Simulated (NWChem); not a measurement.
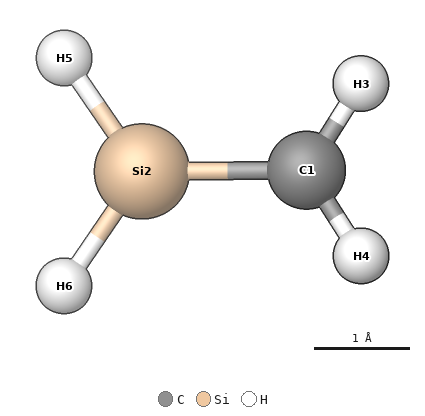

The structure as given in the input (ball-and-stick view, seen on its broad side; atoms are numbered from 1 in the order of the input). Bond lengths as drawn: C–H 1.08 Å, C–Si 1.75 Å and H–Si 1.46 Å.

**Property calculation, with input and output: CH$_{4}$Si (part 1 of 2)**

- system: CH$_{4}$Si, SMILES C=[SiH2]
- method: revM06/6-31G*, RKS (NWChem 7.3.0)

The geometry comes from this level: GFN2-xTB.

The input
```
start run
title "CH4Si"
memory total 2200 mb

geometry noautosym nocenter noautoz
 load format xyz run.xyz
end

basis
 * library 6-31G*
end

basis "cd basis" spherical
 * library "ahlrichs coulomb fitting"
end

dft
 xc revm06
 grid coarse
 direct
 noprint "final vectors analysis"
end

property
 efieldgrad
 efield
 mulliken
 quadrupole
 esp
end

task dft property
```

File run.xyz
```
6
CH4Si
C     -0.738690    -0.547160    -0.265100
Si     0.611270     0.451760     0.218260
H     -1.408510    -0.996610     0.448130
H     -0.962920    -0.758160    -1.296740
H      0.952980     0.765970     1.600750
H      1.545870     1.084200    -0.705300
```

Run on 1 thread of Intel Xeon (Sapphire Rapids), 64 GiB of memory available, shared host.

Launched with:
```bash
nwchem run.nw > run.out
```

What the program printed
```
Northwest Computational Chemistry Package (NWChem) 7.3.0
             --------------------------------------------------------

           Job information
           ---------------

    nwchem branch   = 7.3.0
    use scalapack   = T
    input           = run.nw
    prefix          = run.
    data base       = ./run.db
    status          = startup
    nproc           =        1

           Memory information
           ------------------

    heap     =     72089596 doubles =      550.0 Mbytes
    stack    =     72089601 doubles =      550.0 Mbytes
    global   =    144179200 doubles =     1100.0 Mbytes (distinct from heap & stack)
    total    =    288358397 doubles =     2200.0 Mbytes
    verify   = yes
    hardfail = no

           Directory information
           ---------------------

  0 permanent = .
  0 scratch   = .

                                NWChem Input Module
                                -------------------

                                       CH4Si
                                       -----

 Scaling coordinates for geometry "geometry" by  1.889725989
 (inverse scale =  0.529177249)

                             Geometry "geometry" -> ""
                             -------------------------

 Output coordinates in angstroms (scale by  1.889725989 to convert to a.u.)

  No.       Tag          Charge          X              Y              Z
 ---- ---------------- ---------- -------------- -------------- --------------
    1 C                    6.0000    -0.73869000    -0.54716000    -0.26510000
    2 Si                  14.0000     0.61127000     0.45176000     0.21826000
    3 H                    1.0000    -1.40851000    -0.99661000     0.44813000
    4 H                    1.0000    -0.96292000    -0.75816000    -1.29674000
    5 H                    1.0000     0.95298000     0.76597000     1.60075000
    6 H                    1.0000     1.54587000     1.08420000    -0.70530000

      Atomic Mass
      -----------

      C                 12.000000
      Si                27.976930
      H                  1.007825

 Effective nuclear repulsion energy (a.u.)      50.7894709613

            Nuclear Dipole moment (a.u.)
            ----------------------------
        X                 Y               Z
 ---------------- ---------------- ----------------
     8.0371180130     5.9282216043     2.8570389276

            XYZ format geometry
            -------------------
     6
 geometry
 C                    -0.73869000    -0.54716000    -0.26510000
 Si                    0.61127000     0.45176000     0.21826000
 H                    -1.40851000    -0.99661000     0.44813000
 H                    -0.96292000    -0.75816000    -1.29674000
 H                     0.95298000     0.76597000     1.60075000
 H                     1.54587000     1.08420000    -0.70530000

 ==============================================================================
                                internuclear distances
 ------------------------------------------------------------------------------
       center one      |      center two      | atomic units |  angstroms
 ------------------------------------------------------------------------------
    2 Si               |   1 C                |     3.30236  |     1.74753
    3 H                |   1 C                |     2.03474  |     1.07674
    4 H                |   1 C                |     2.03449  |     1.07661
    5 H                |   2 Si               |     2.75587  |     1.45835
    6 H                |   2 Si               |     2.75565  |     1.45823
 ------------------------------------------------------------------------------
                         number of included internuclear distances:          5
 ==============================================================================

 ==============================================================================
                                 internuclear angles
 ------------------------------------------------------------------------------
        center 1       |       center 2       |       center 3       |  degrees
 ------------------------------------------------------------------------------
    2 Si               |   1 C                |   3 H                |   122.41
    2 Si               |   1 C                |   4 H                |   122.55
    3 H                |   1 C                |   4 H                |   115.05
    1 C                |   2 Si               |   5 H                |   124.50
    1 C                |   2 Si               |   6 H                |   124.60
    5 H                |   2 Si               |   6 H                |   110.90
 ------------------------------------------------------------------------------
                            number of included internuclear angles:          6
 ==============================================================================

 Summary of "ao basis" -> "" (cartesian)
 ------------------------------------------------------------------------------
       Tag                 Description            Shells   Functions and Types
 ---------------- ------------------------------  ------  ---------------------
 *                           6-31G*                   on all atoms

 Summary of "cd basis" -> "" (spherical)
 ------------------------------------------------------------------------------
       Tag                 Description            Shells   Functions and Types
 ---------------- ------------------------------  ------  ---------------------
 *                  ahlrichs coulomb fitting          on all atoms

                              NWChem Property Module
                              ----------------------

                                       CH4Si

  itol2e modified to match energy
  convergence criterion.

                                 NWChem DFT Module
                                 -----------------

                                       CH4Si

                      Basis "ao basis" -> "ao basis" (cartesian)
                      -----
  [basis functions not shown]

 Summary of "ao basis" -> "ao basis" (cartesian)
 ------------------------------------------------------------------------------
       Tag                 Description            Shells   Functions and Types
 ---------------- ------------------------------  ------  ---------------------
 C                           6-31G*                  6       15   3s2p1d
 Si                          6-31G*                  8       19   4s3p1d
 H                           6-31G*                  2        2   2s

                      Basis "cd basis" -> "cd basis" (spherical)
                      -----
  [basis functions not shown]

 Summary of "cd basis" -> "cd basis" (spherical)
 ------------------------------------------------------------------------------
       Tag                 Description            Shells   Functions and Types
 ---------------- ------------------------------  ------  ---------------------
 C                  ahlrichs coulomb fitting        14       38   7s3p3d1f
 Si                 ahlrichs coulomb fitting        12       40   5s3p2d1f1g
 H                  ahlrichs coulomb fitting         6       14   3s2p1d

 Summary of "ao basis" -> "ao basis" (cartesian)
 ------------------------------------------------------------------------------
       Tag                 Description            Shells   Functions and Types
 ---------------- ------------------------------  ------  ---------------------
 C                           6-31G*                  6       15   3s2p1d
 Si                          6-31G*                  8       19   4s3p1d
 H                           6-31G*                  2        2   2s

  Caching 1-el integrals
  itol2e modified to match energy
  convergence criterion.

            General Information
            -------------------
          SCF calculation type: DFT
          Wavefunction type:  closed shell.
          No. of atoms     :     6
          No. of electrons :    24
           Alpha electrons :    12
            Beta electrons :    12
          Charge           :     0
          Spin multiplicity:     1
          Use of symmetry is: off; symmetry adaption is: off
          Maximum number of iterations:  50
          This is a Direct SCF calculation.
          AO basis - number of functions:    42
                     number of shells:    22
          A Charge density fitting basis will be used.
          CD basis - number of functions:   134
                     number of shells:    50
          Convergence on energy requested:  1.00D-07
          Convergence on density requested:  1.00D-05
          Convergence on gradient requested:  5.00D-04

              XC Information
              --------------
                       revM06 Method XC Functional
                     Hartree-Fock (Exact) Exchange  0.404
                        revM06 Exchange Functional  1.000
                      revM06 Correlation Potential  1.000

             Grid Information
             ----------------
          Grid used for XC integration:  fine
          Radial quadrature: Mura-Knowles
          Angular quadrature: Lebedev.
          Tag              B.-S. Rad. Rad. Pts. Rad. Cut. Ang. Pts.
          ---              ---------- --------- --------- ---------
          C                   0.70       70           8.0       590
          Si                  1.10      123           8.0       770
          H                   0.35       60          10.0       590
          Grid pruning is: on
          Number of quadrature shells:   433
          Spatial weights used:  Erf1

          Convergence Information
          -----------------------
          Convergence aids based upon iterative change in
          total energy or number of iterations.
          Levelshifting, if invoked, occurs when the
          HOMO/LUMO gap drops below (HL_TOL):  1.00D-02
          DIIS, if invoked, will attempt to extrapolate
          using up to (NFOCK): 10 stored Fock matrices.

                    Damping( 0%)  Levelshifting(0.5)       DIIS
                  --------------- ------------------- ---------------
          dE  on:    start            ASAP                start
          dE off:    2 iters         50 iters            50 iters

      Screening Tolerance Information
      -------------------------------
          Density screening/tol_rho:  1.00D-11
          AO Gaussian exp screening on grid/accAOfunc:  16
          CD Gaussian exp screening on grid/accCDfunc:  20
          XC Gaussian exp screening on grid/accXCfunc:  20
          Schwarz screening/accCoul:  1.00D-08

      Superposition of Atomic Density Guess
      -------------------------------------

 Sum of atomic energies:        -328.47049183

      Non-variational initial energy
      ------------------------------

 Total energy =    -329.198240
 1-e energy   =    -553.404329
 2-e energy   =     173.416618
 HOMO         =      -0.250372
 LUMO         =      -0.020234

   Time after variat. SCF:      0.4

      3 Center 2 Electron Integral Information
      ----------------------------------------
          Maximum number of 3-center 2e- integrals is:          236376.
            This is reduced with Schwarz screening to:          158388.
            Incore requires a per proc buffer size of:          158389.
          Minimum dble words available (all nodes) is:       144162444
                   This is reduced (for later use) to:       143731957
                      proc 0 Suggested buffer size is:          158389
                         Max Suggested buffer size is:          158389
                              no. integral batches is:            1000

          Incore memory use for 3-center 2e- integrals is turned off.
   Time prior to 1st pass:      0.4

 Grid_pts file          = ./run.gridpts.0
 Record size in doubles =  12289        No. of grid_pts per rec  =   3070
 Max. records in memory =    121        Max. recs in file   = *********

           Memory utilization after 1st SCF pass:
           Heap Space remaining (MW):       37.03            37031820
          Stack Space remaining (MW):       72.09            72089148
```

The NWChem run behind this (6 atoms in its input) needed 7.5 s on one thread of Intel Xeon Platinum 8488C (Sapphire Rapids). The machine was shared, so the time is rough.
